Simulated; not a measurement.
# BPd3C (built on the sites of a database entry of AlPt3C): a soft mode frozen in, part 2 of 3

Which phase does BPd3C (built on the sites of a database entry of AlPt3C) fall into along its unstable mode, and how much energy does it gain?

DFT PBEsol, scalar-relativistic, plane waves, PAW.

So far, highest frequency on the path or at a solved wavevector (cm⁻¹): step 2 (the dispersion) 712. Also lowest frequency on the path (cm⁻¹): step 2 -295.

The structure was built from a prototype and need not be the compound's stable phase.

## (6) Relaxation from the frozen mode

Starting from the lowest point found, all atoms and the cell are let go, so that strain and other modes of the same symmetry can join in.

Input file input.yaml:

```yaml
crystal:
  lattice:
    - [4.0038716247, 0.0, 0.0]
    - [0.0, 4.0038716247, 0.0]
    - [0.0, 0.0, 8.0077432494]
  atoms:
    - { symbol: B, position: [-0.1498549545, 0.0, 0.5] }
    - { symbol: B, position: [0.1498549545, 0.0, 0.0] }
    - { symbol: Pd, position: [0.0, 0.5, 0.25] }
    - { symbol: Pd, position: [0.0, 0.5, 0.75] }
    - { symbol: Pd, position: [0.5, 0.0, 0.25] }
    - { symbol: Pd, position: [0.5, 0.0, 0.75] }
    - { symbol: Pd, position: [0.4885165071, 0.5, 0.0] }
    - { symbol: Pd, position: [0.5114834929, 0.5, 0.5] }
    - { symbol: C, position: [0.5, 0.5, 0.25] }
    - { symbol: C, position: [0.5, 0.5, 0.75] }
kpoints:
  mp_grid: { grid: [8, 8, 4] }
hamiltonian:
  xc: pbesol
scf:
  occupations: { method: methfessel_paxton, width: 0.15 }
output:
  forces: true
  stress: true
  eigenvalues: true
relax:
  adjacent_minimum: "off"
  f_tol: 0.002
  max_steps: 120
  cell: { stress_tol: 0.03 }
```

Run with:

```bash
$ dft run input.yaml --threads 8 --pin off --max-ram 14336MiB --backend cpu --events-out ev --progress --plain --runs-dir out
```

Numbers of over 12 decimals in the logs are rounded to 6 here.

Log:

```text
[...]
Crystal: 10 atoms, lattice volume = 128.372 Å³
Basis set: ecut = 420 eV, 2475 PW (Γ), exchange–correlation on 54×54×108 points (8 copies of the dense FFT grid, shifted against one another)
Bands: 74, of which v1, the nominal top of the filled ones, is band 61 counted from 1 (60 counted from 0)
Symmetry: 8 space group operations
[...]
k-points: 75 of 256
[...]
SCF iter   1: F=—  HF=-42230.534857 eV  |F-HF|=—  |Δ(HF+E_count)|=         —  Δρ=1.33e-2  dr2=3.21e-1  ethr=1.77e-3  ⟨swp⟩=5.2  Hψ=20116  notcnv=0  defer=4
[...]
SCF iter   7: F=-42230.453873 eV  HF=-42230.453873 eV  |F-HF|=4.24e-8  |Δ(HF+E_count)|=   1.26e-7  S|Δr|=    0.00e0  Δρ=6.84e-6  dr2=8.62e-8  ethr=8.20e-11  ⟨swp⟩=7.7  Hψ=22004  notcnv=0
SCF 1 converged in 7 iterations: F = -42230.453873 eV  dr2 = 8.62e-8
[...]
relax step   1: F+E_penalty+E_count = -42230.45387283 eV  Δ(F+E_penalty+E_count) = +0.000e0 eV  max|allowed force component| = 1.221e0 eV/Å  Δτ_max = 0.0000 Å  P = +3.095 GPa  Ω = 128.372 Å³  (7 SCF iters, dr2 threshold 1.00e-7 eV, accepted)
Crystal: 10 atoms, lattice volume = 132.135 Å³
Basis set: ecut = 420 eV, 2587 PW (Γ), exchange–correlation on 54×54×108 points (8 copies of the dense FFT grid, shifted against one another)
[...]
iter 1 solved again at ethr=1.43e-4 eV; its pass at ethr=3.10e-3 eV (dr2=1.74e-1 eV) is discarded
[...]
SCF iter   7: F=-42231.117027 eV  HF=-42231.117027 eV  |F-HF|=7.30e-8  |Δ(HF+E_count)|=   1.11e-7  S|Δr|=    0.00e0  Δρ=8.42e-6  dr2=1.39e-7  ethr=8.20e-10  ⟨swp⟩=5.2  Hψ=18994  notcnv=0
SCF 2 converged in 7 iterations: F = -42231.117027 eV  dr2 = 1.39e-7
relax step   2: F+E_penalty+E_count = -42231.11702681 eV  Δ(F+E_penalty+E_count) = -6.632e-1 eV  max|allowed force component| = 1.251e0 eV/Å  Δτ_max = 0.1956 Å  P = -0.024 GPa  Ω = 132.135 Å³  energy of the carried Pulay correction = -3.549e-3 eV  (7 SCF iters, dr2 threshold 1.00e-6 eV, accepted)
Crystal: 10 atoms, lattice volume = 133.881 Å³
Basis set: ecut = 420 eV, 2603 PW (Γ), exchange–correlation on 54×54×108 points (8 copies of the dense FFT grid, shifted against one another)
[...]
SCF iter   7: F=-42231.781367 eV  HF=-42231.781367 eV  |F-HF|=1.77e-7  |Δ(HF+E_count)|=   2.09e-7  S|Δr|=    0.00e0  Δρ=1.21e-5  dr2=3.19e-7  ethr=8.20e-10  ⟨swp⟩=5.1  Hψ=20253  notcnv=0
SCF 3 converged in 7 iterations: F = -42231.781367 eV  dr2 = 3.19e-7
[...]
relax step   3: F+E_penalty+E_count = -42231.78136704 eV  Δ(F+E_penalty+E_count) = -6.643e-1 eV  max|allowed force component| = 7.774e-1 eV/Å  Δτ_max = 0.1951 Å  P = +1.217 GPa  Ω = 133.881 Å³  energy of the carried Pulay correction = -5.161e-3 eV  (7 SCF iters, dr2 threshold 1.00e-6 eV, accepted)
[... from here on, the SCF cycles and remarks between the steps are left out ...]
relax step   4: F+E_penalty+E_count = -42232.04932260 eV  Δ(F+E_penalty+E_count) = -2.680e-1 eV  max|allowed force component| = 4.664e-1 eV/Å  Δτ_max = 0.1950 Å  P = +0.943 GPa  Ω = 137.323 Å³  energy of the carried Pulay correction = -8.278e-3 eV  (6 SCF iters, dr2 threshold 1.00e-6 eV, accepted)
relax step   5: F+E_penalty+E_count = -42232.18143421 eV  Δ(F+E_penalty+E_count) = -1.321e-1 eV  max|allowed force component| = 1.758e-1 eV/Å  Δτ_max = 0.1907 Å  P = -2.147 GPa  Ω = 140.756 Å³  energy of the carried Pulay correction = -1.131e-2 eV  (6 SCF iters, dr2 threshold 1.00e-6 eV, accepted)
relax step   6: F+E_penalty+E_count = -42232.27730762 eV  Δ(F+E_penalty+E_count) = -9.587e-2 eV  max|allowed force component| = 8.738e-2 eV/Å  Δτ_max = 0.2000 Å  P = -0.680 GPa  Ω = 140.483 Å³  energy of the carried Pulay correction = -1.107e-2 eV  (6 SCF iters, dr2 threshold 1.00e-6 eV, accepted)
relax step   7: F+E_penalty+E_count = -42232.29890048 eV  Δ(F+E_penalty+E_count) = -2.159e-2 eV  max|allowed force component| = 3.029e-2 eV/Å  Δτ_max = 0.1793 Å  P = -0.032 GPa  Ω = 140.625 Å³  energy of the carried Pulay correction = -1.119e-2 eV  (6 SCF iters, dr2 threshold 1.00e-6 eV, accepted)
relax step   8: F+E_penalty+E_count = -42232.30292570 eV  Δ(F+E_penalty+E_count) = -4.025e-3 eV  max|allowed force component| = 1.103e-2 eV/Å  Δτ_max = 0.1094 Å  P = -0.067 GPa  Ω = 140.914 Å³  energy of the carried Pulay correction = -1.144e-2 eV  (7 SCF iters, dr2 threshold 5.73e-8 eV, accepted)
relax step   9: F+E_penalty+E_count = -42232.30376835 eV  Δ(F+E_penalty+E_count) = -8.426e-4 eV  max|allowed force component| = 4.315e-3 eV/Å  Δτ_max = 0.0583 Å  P = -0.054 GPa  Ω = 140.977 Å³  energy of the carried Pulay correction = -1.150e-2 eV  (6 SCF iters, dr2 threshold 9.89e-8 eV, accepted)
relax step  10: F+E_penalty+E_count = -42232.30405242 eV  Δ(F+E_penalty+E_count) = -2.841e-4 eV  max|allowed force component| = 4.106e-3 eV/Å  Δτ_max = 0.0432 Å  P = +0.232 GPa  Ω = 140.795 Å³  energy of the carried Pulay correction = -1.134e-2 eV  (6 SCF iters, dr2 threshold 2.07e-8 eV, accepted)
relax step  11: F+E_penalty+E_count = -42232.30347506 eV  Δ(F+E_penalty+E_count) = +5.774e-4 eV  max|allowed force component| = 6.732e-3 eV/Å  Δτ_max = 0.0803 Å  P = -0.252 GPa  Ω = 141.128 Å³  energy of the carried Pulay correction = -1.163e-2 eV  (6 SCF iters, dr2 threshold 2.69e-7 eV, rejected (line search))
relax step  12: F+E_penalty+E_count = -42232.30402608 eV  Δ(F+E_penalty+E_count) = +2.633e-5 eV  max|allowed force component| = 5.289e-3 eV/Å  Δτ_max = 0.0271 Å  P = -0.038 GPa  Ω = 141.018 Å³  energy of the carried Pulay correction = -1.154e-2 eV  (9 SCF iters, accepted)
relax step  13: F+E_penalty+E_count = -42232.30408931 eV  Δ(F+E_penalty+E_count) = -6.322e-5 eV  max|allowed force component| = 3.129e-3 eV/Å  Δτ_max = 0.0056 Å  P = -0.026 GPa  Ω = 140.992 Å³  energy of the carried Pulay correction = -1.151e-2 eV  (5 SCF iters, dr2 threshold 5.26e-8 eV, accepted)
relax step  14: F+E_penalty+E_count = -42232.30411550 eV  Δ(F+E_penalty+E_count) = -2.619e-5 eV  max|allowed force component| = 1.567e-3 eV/Å  Δτ_max = 0.0011 Å  P = +0.005 GPa  Ω = 140.970 Å³  energy of the carried Pulay correction = -1.149e-2 eV  (5 SCF iters, dr2 threshold 8.80e-9 eV, accepted)
relax step  15: F+E_penalty+E_count = -42232.32494693 eV  Δ(F+E_penalty+E_count) = -2.083e-2 eV  max|allowed force component| = 1.557e-3 eV/Å  Δτ_max = 0.0000 Å  P = +0.193 GPa  Ω = 140.970 Å³  stress off target by 2.49e-1 GPa  SCF on the basis re-selected at this cell (its energy is not comparable with the rows above)  (7 SCF iters)
relax step  16: F+E_penalty+E_count = -42232.32492466 eV  Δ(F+E_penalty+E_count) = +2.227e-5 eV  max|allowed force component| = 1.839e-4 eV/Å  Δτ_max = 0.0007 Å  P = +0.001 GPa  Ω = 141.115 Å³  energy of the carried Pulay correction = -1.324e-4 eV  (4 SCF iters, dr2 threshold 1.55e-7 eV, accepted)
[...]
SCF iter   6: F=-42232.325085 eV  HF=-42232.325085 eV  |F-HF|=7.28e-12  |Δ(HF+E_count)|=  7.28e-11  S|Δr|=    0.00e0  Δρ=2.86e-8  dr2=9.32e-13  ethr=1.00e-12  ⟨swp⟩=4.4  Hψ=18192  notcnv=0
SCF 17 converged in 6 iterations: F = -42232.325085 eV  dr2 = 9.32e-13
relax step  17: F+E_penalty+E_count = -42232.32508511 eV  Δ(F+E_penalty+E_count) = -1.605e-4 eV  max|allowed force component| = 7.052e-5 eV/Å  Δτ_max = 0.0000 Å  P = +0.000 GPa  Ω = 141.115 Å³  stress off target by 3.83e-3 GPa  SCF on the basis re-selected at this cell (its energy is not comparable with the rows above)  (6 SCF iters)
[...]
SCF converged after 6 iterations
[...]
Free energy (F): -42232.325085 eV
[...]
Internal energy: -42232.322534 eV  (E = F + TS)
E sigma→0 (E₀):  -42232.324447 eV
Entropy (-TS):   -0.002552 eV (-0.255 meV/atom)
Fermi energy:    14.095298 eV
[...]
--- Forces (eV/Å), atoms counted from 1 ---
  atom   1  B     -0.00005445     0.00000000     0.00000000
  atom   2  B      0.00005445     0.00000000     0.00000000
  atom   3  Pd     0.00000000    -0.00000000     0.00000000
  atom   4  Pd     0.00000000    -0.00000000    -0.00000000
  atom   5  Pd     0.00000000    -0.00000000     0.00000000
  atom   6  Pd     0.00000000    -0.00000000     0.00000000
  atom   7  Pd     0.00007052     0.00000000     0.00000000
  atom   8  Pd    -0.00007052     0.00000000     0.00000000
  atom   9  C      0.00000000     0.00000000     0.00000000
  atom  10  C      0.00000000     0.00000000     0.00000000
  max |Σ_I F_I| component: 1.36e-20 eV/Å
--- Stress (GPa, compression-positive) ---
       -0.003831       0.000000       0.000000
        0.000000       0.001430       0.000000
        0.000000       0.000000       0.002405
  P = ⅓ Tr σ = 0.0000 GPa (0.000 kbar)
--- Band table (eV; the first three rows and the last of 75) ---
  k-point 0: bands = [... 57 lower, 12.9210, 12.9214, 12.9214, 13.4860, 13.8862, 14.7861, 14.7861, 15.1461, ... 9 higher]
  k-point 1: bands = [... 57 lower, 12.9210, 12.9213, 13.0879, 13.3283, 13.7660, 14.8844, 15.0440, 15.3439, ... 9 higher]
  k-point 2: bands = [... 57 lower, 12.9133, 12.9211, 12.9211, 13.4506, 13.4506, 15.1291, 15.1291, 15.6444, ... 9 higher]
  k-point 74: bands = [... 57 lower, 12.4381, 14.6070, 14.6070, 14.6113, 14.6113, 14.8639, 14.8639, 15.1303, ... 9 higher]
--- Relaxed structure (15 steps of the walk, 14 accepted, 2 SCFs on fresh bases) ---
  F+E_penalty+E_count = -42232.32508511 eV   max|allowed force component| = 7.052e-5 eV/Å   (the final SCF, on the basis selected at the relaxed cell)
  cell:  # Å, volume = 141.1147 Å³
    - [3.951440, 0.0, 0.0]
    - [0.0, 4.225658, 0.0]
    - [0.0, 0.0, 8.451283]
  atoms:
    - { symbol: B, position: [-0.499665, 0, 0.500000] }
    - { symbol: B, position: [0.499665, 0, 0] }
    - { symbol: Pd, position: [-6.444764998450327e-19, 0.500000, 0.250000] }
    - { symbol: Pd, position: [-6.444764998450327e-19, 0.500000, 0.750000] }
    - { symbol: Pd, position: [0.500000, 0, 0.250000] }
    - { symbol: Pd, position: [0.500000, 0, 0.750000] }
    - { symbol: Pd, position: [0.499836, 0.500000, 0] }
    - { symbol: Pd, position: [0.500164, 0.500000, 0.500000] }
    - { symbol: C, position: [0.500000, 0.500000, 0.250000] }
    - { symbol: C, position: [0.500000, 0.500000, 0.750000] }
```

Wall time 87 s (8 threads of Arm Neoverse V2, shared host); peak memory 1.1 GiB.

Relaxation path:

```csv
step,energy less that of the first step (eV),largest force component (eV/Å),pressure (GPa),volume (Å³)
1,0.0000,1.2207,3.09,128.37
2,-0.6632,1.2511,-0.02,132.14
3,-1.3275,0.7774,1.22,133.88
4,-1.5955,0.4664,0.94,137.32
5,-1.7276,0.1758,-2.15,140.76
6,-1.8234,0.0874,-0.68,140.48
7,-1.8450,0.0303,-0.03,140.63
8,-1.8491,0.0110,-0.07,140.91
9,-1.8499,0.0043,-0.05,140.98
10,-1.8502,0.0041,0.23,140.80
11,-1.8496,0.0067,-0.25,141.13
12,-1.8502,0.0053,-0.04,141.02
13,-1.8502,0.0031,-0.03,140.99
14,-1.8502,0.0016,0.01,140.97
15*,-1.8711,0.0016,0.19,140.97
16,-1.8711,0.0002,0.00,141.11
17*,-1.8712,0.0001,0.00,141.11
```

Relaxation steps marked * repeat the geometry before them on a plane-wave basis chosen anew for their cell, so energy and pressure can jump there. Relaxation step 11 was tried and not accepted.

The run keeps the 8 symmetry operations that it works with, so distortions that break them were not tested.

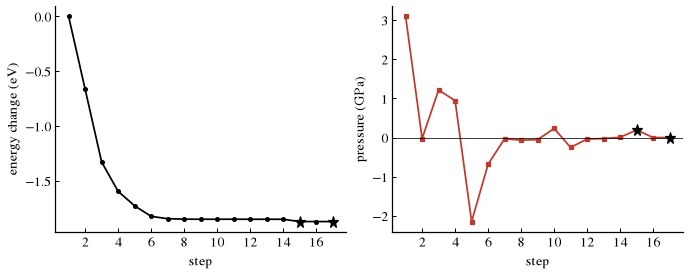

Energy and pressure along the relaxation. Stars mark steps on a basis chosen anew.

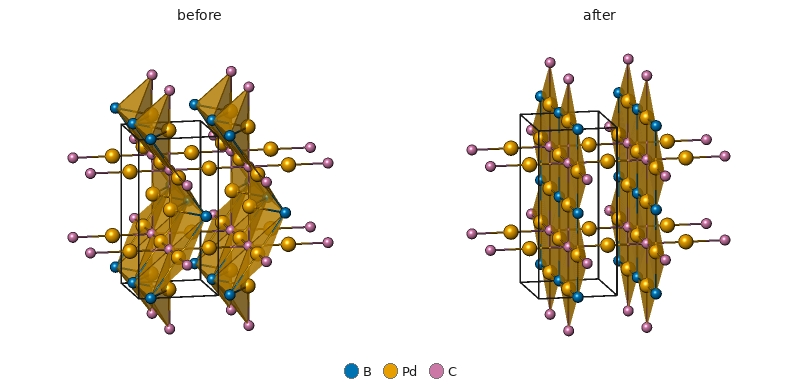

The structure before and after the relaxation, drawn at the same scale.

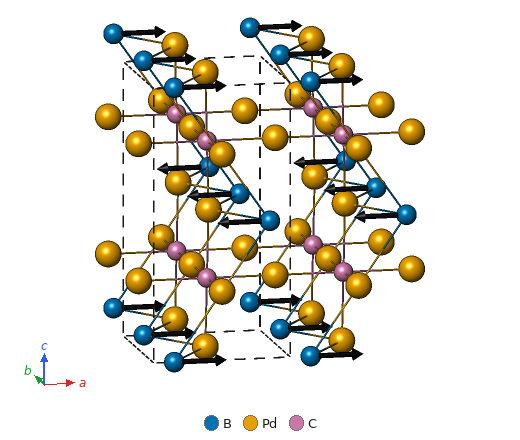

Displacements in the relaxation, scaled, measured against the changing cell; the longest in the cell stands for 1.38 Å. 2×2×1 cells are drawn. Some periodic images of atoms are drawn too.

```csv
cell as run,before,after,change
a (Å),4.004,3.951,-1.3 %
b (Å),4.004,4.226,+5.5 %
c (Å),8.008,8.451,+5.5 %
volume (Å³/atom),12.84,14.11,+9.9 %
```

The atoms that moved most (Å, as changes of fractional coordinates times the final cell):

```csv
atom,dx,dy,dz,length
B2,1.382,0.000,0.000,1.382
B1,-1.382,0.000,0.000,1.382
Pd7,0.045,0.000,0.000,0.045
Pd8,-0.045,0.000,0.000,0.045
```

The relaxed structure:

```cif
data_structure
_symmetry_space_group_name_H-M 'P 1'
_symmetry_Int_Tables_number 1
_cell_length_a 3.9514
_cell_length_b 4.2257
_cell_length_c 8.4513
_cell_angle_alpha 90.000
_cell_angle_beta 90.000
_cell_angle_gamma 90.000
_cell_volume 141.11
loop_
_atom_site_label
_atom_site_type_symbol
_atom_site_fract_x
_atom_site_fract_y
_atom_site_fract_z
_atom_site_occupancy
B1 B 0.50034 0.00000 0.50000 1
B2 B 0.49966 0.00000 0.00000 1
Pd3 Pd 0.00000 0.50000 0.25000 1
Pd4 Pd 0.00000 0.50000 0.75000 1
Pd5 Pd 0.50000 0.00000 0.25000 1
Pd6 Pd 0.50000 0.00000 0.75000 1
Pd7 Pd 0.49984 0.50000 0.00000 1
Pd8 Pd 0.50016 0.50000 0.50000 1
C9 C 0.50000 0.50000 0.25000 1
C10 C 0.50000 0.50000 0.75000 1
```

Numbers from this step:

```
pressure        : 1.07e-6 GPa
volume per atom : 14.11 Å³
```

The distorted start has space group Pmma; the relaxation ends in P4/mmm.

## (7) The new phase in its own primitive cell

The relaxed structure is symmetrised, reduced to its primitive cell and relaxed tightly, as its phonons need.

System of this step: BPd3C (built on the sites of a database entry of AlPt3C). The structure is tetragonal, space group P4/mmm (No. 123). Conventional cell: a = 4.226 Å, b = 4.226 Å, c = 3.951 Å, α = 90.00°, β = 90.00°, γ = 90.00°. Nearest to B lie 4 Pd at 2.11 Å. Pd has 2 C at 1.98 Å nearest. Pd has 2 C at 2.11 Å and 2 B at 2.11 Å nearest. Nearest to C lie 6 Pd at 1.98 to 2.11 Å. Farther neighbours are not listed.

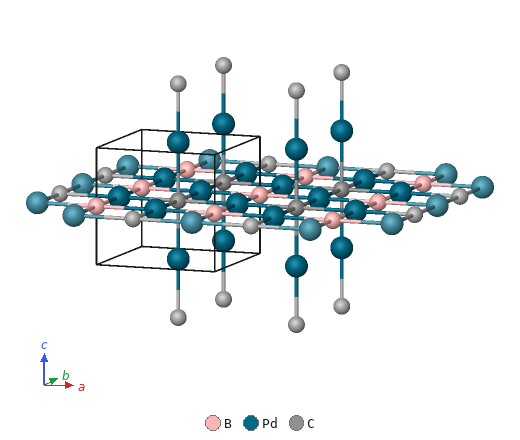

The cell of this step (boron pink, palladium blue, carbon grey). 2×2×1 cells are drawn. Some periodic images of atoms are drawn too.

input.yaml, the sections that differ from step 6:

```yaml
crystal:
  lattice:
    - [4.225649461, 0.0, 0.0]
    - [0.0, 4.225649461, 0.0]
    - [0.0, 0.0, 3.9514397142]
  atoms:
    - { symbol: B, position: [0.0, 0.0, 0.5] }
    - { symbol: Pd, position: [0.5, 0.5, 0.0] }
    - { symbol: Pd, position: [0.5, 0.0, 0.5] }
    - { symbol: Pd, position: [0.0, 0.5, 0.5] }
    - { symbol: C, position: [0.5, 0.5, 0.5] }
kpoints:
  mp_grid: { grid: [8, 8, 8] }
relax:
  adjacent_minimum: "off"
  f_tol: 0.001
  max_steps: 60
  cell: { stress_tol: 0.01 }
# hamiltonian, scf, output: as in step 6
```

Log:

```text
[...]
Crystal: 5 atoms, lattice volume = 70.557 Å³
Basis set: ecut = 420 eV, 1353 PW (Γ), exchange–correlation on 60×60×54 points (8 copies of the dense FFT grid, shifted against one another)
Bands: 37, of which v1, the nominal top of the filled ones, is band 31 counted from 1 (30 counted from 0)
Symmetry: 16 space group operations
[...]
k-points: 75 of 512
[...]
--- Relaxed structure (1 steps of the walk, 1 accepted, 1 SCFs on fresh bases) ---
[...]
cell:  # Å, volume = 70.5574 Å³
    - [4.225649461, 0.0, 0.0]
    - [0.0, 4.225649461, 0.0]
    - [0.0, 0.0, 3.9514397142]
  atoms:
    - { symbol: B, position: [0.0, 0.0, 0.5] }
    - { symbol: Pd, position: [0.5, 0.5, 0.0] }
    - { symbol: Pd, position: [0.5, 0.0, 0.5] }
    - { symbol: Pd, position: [0.0, 0.5, 0.5] }
    - { symbol: C, position: [0.5, 0.5, 0.5] }
[key lines of the parts left out:]
SCF converged after 5 iterations
Free energy (F): -21116.162541 eV
Fermi energy:    14.095298 eV
P = ⅓ Tr σ = 0.0000 GPa (0.000 kbar)
```

Run time: 2.7 s. Hardware: 8 threads; peak memory 0.53 GiB.

Little changed from the start: no atom moved by 0.005 Å and no cell edge by 0.1 %.

Numbers from this step:

```
pressure : 3.57e-5 GPa
```

The forces vanish by symmetry and the pressure is 0.000 GPa, within the tolerances set. The cell now holds 14.11 Å³/atom.

(Continued in part 3 of 3.)

[Logs are printed without paths, hosts, clocks, repeated set-up lines and the standing remarks that a program may print on its own settings, such as how far it seeks lower states.]

[Hosts, paths, dates, database ids (printed as entryN), source tags and the programs' standing remarks are cut or masked in the printed files.]
